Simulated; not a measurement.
Run report: S²⁺, atomic calculation

- system: S²⁺ (Z = 16, 14 electrons) in the configuration [Ne] 3s2 3p2 (open shells shared over both j by 2j + 1). The speed of light is set to 171.295 atomic units.
- method: Dirac Kohn-Sham, PBEsol, spin-unpolarised, spherical densities, point nucleus (the in-house radial solver)

## Input
```
Z 16
configuration [Ne] 3s2 3p2
relativity Dirac
functional pbe_sol,pbe_sol
spin unpolarised
j_filling average
nucleus point
c 171.295
```

Energies in input and log are in hartree, lengths in bohr.

The run was one of a batch that the task file lists, launched with:
```bash
python <driver script> task.json out
```

## The program's output
```
1s1/2   1   2.0000         -89.11789608
2s1/2   1   2.0000          -8.68973192
2p1/2   1   2.0000          -6.71064703
2p3/2   1   4.0000          -6.68098519
3s1/2   1   2.0000          -1.44308476
3p1/2   1   0.6667          -1.02852004
3p3/2   1   1.3333          -1.02579996
Etot -396.7501277511575
Ekin 397.6619354236973
Encl -933.7250121530748
Eh 163.39883308170732
Exc -24.085884103487317
err 2.0482583669947863e-09
it 14
```

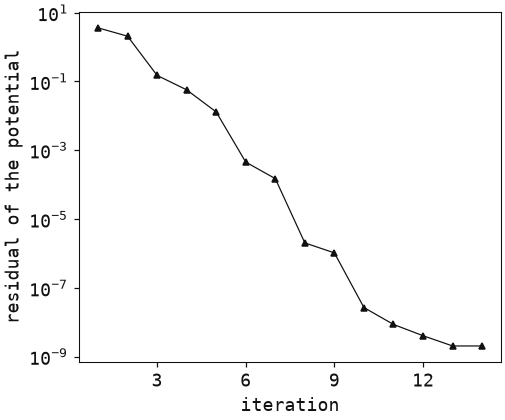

Figure 1. Convergence: residual of the potential against the iteration. The residual falls almost steadily, with no more than small rises or pauses. It goes from 3.6 to 2.0×10⁻⁹ in 14 steps.

## Slater integrals of the outer shells (hartree)

```
       integral   value
F0(3p3/2,3p3/2)  0.5109
F2(3p3/2,3p3/2)  0.2602
F0(3p3/2,3p1/2)  0.5114
F2(3p3/2,3p1/2)  0.2605
G0(3p3/2,3p1/2)  0.5113
G2(3p3/2,3p1/2)  0.2604
F0(3p3/2,3s1/2)  0.5380
G1(3p3/2,3s1/2)  0.3586
F0(3p3/2,2p3/2)  0.6930
F2(3p3/2,2p3/2)  0.1204
G0(3p3/2,2p3/2)  0.0489
G2(3p3/2,2p3/2)  0.0487
F0(3p1/2,3p1/2)  0.5119
F2(3p1/2,3p1/2)  0.2607
F0(3p1/2,3s1/2)  0.5386
G1(3p1/2,3s1/2)  0.3592
F0(3p1/2,2p3/2)  0.6944
F2(3p1/2,2p3/2)  0.1208
G0(3p1/2,2p3/2)  0.0486
G2(3p1/2,2p3/2)  0.0487
```

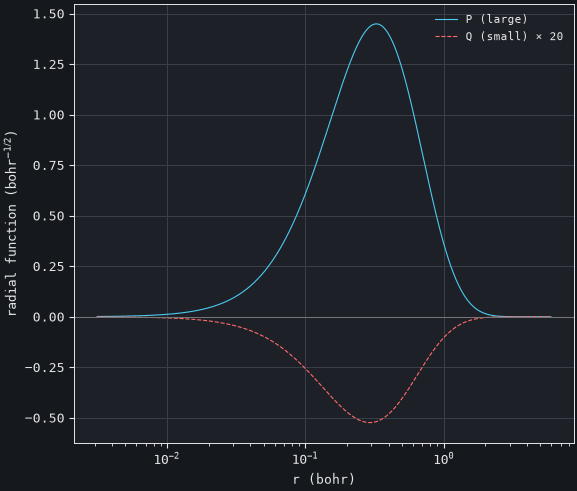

Figure 2. The large and small radial components of one occupied spinor. It is 2p3/2. The spinor has κ = −2: the large component has l = 1 and 0 radial nodes, the small one has l = 2. The small component carries 0.030 % of the norm; ⟨r⟩ = 0.443 bohr and the eigenvalue is −181.8 eV. The nodes of P give n − l − 1 and its extent picks the shell; Q has as many nodes as P for κ < 0 and one more for κ > 0.

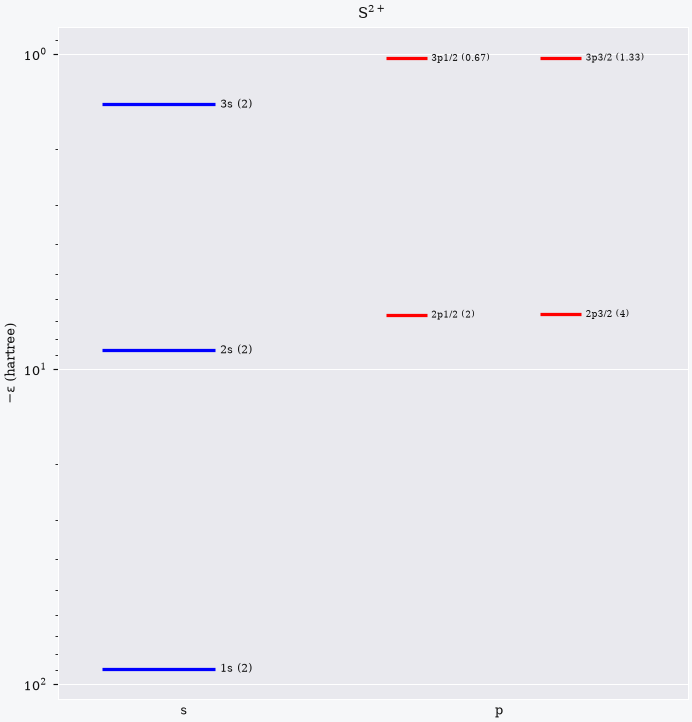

Figure 3. All occupied levels, on a logarithmic scale of binding energy, are drawn by angular momentum (occupations in brackets, the lower j at the left of each column). The highest occupied level is 3p3/2 at −1.03 hartree. The highest 3 occupied levels, from the top down, are 3p3/2 (−1.03 hartree), 3p1/2 (−1.03 hartree), 3s (−1.44 hartree). Spin-orbit splittings: 3p 0.00272 hartree, 2p 0.0297 hartree.

## Summary

```
                       quantity                                                                 value
                        outcome                                                             converged
                   total energy                                                   −396.750128 hartree
                 kinetic energy                                                    397.661935 hartree
        electron–nucleus energy                                                   −933.725012 hartree
                 Hartree energy                                                    163.398833 hartree
    exchange–correlation energy                                                    −24.085884 hartree
radius at density 0.001 e/bohr³                                                             3.39 bohr
                 SCF iterations                                                                    14
                       hardware  1 thread of Arm Neoverse V2, 23 GiB of memory available, shared host
```

## Remarks

The speed of light is 1.25 times its true value, so the relativistic shifts and splittings are not those of the real element.

Cost: the run behind this took 0.06 s of wall time on one thread of Arm Neoverse V2. The machine was shared with other jobs.
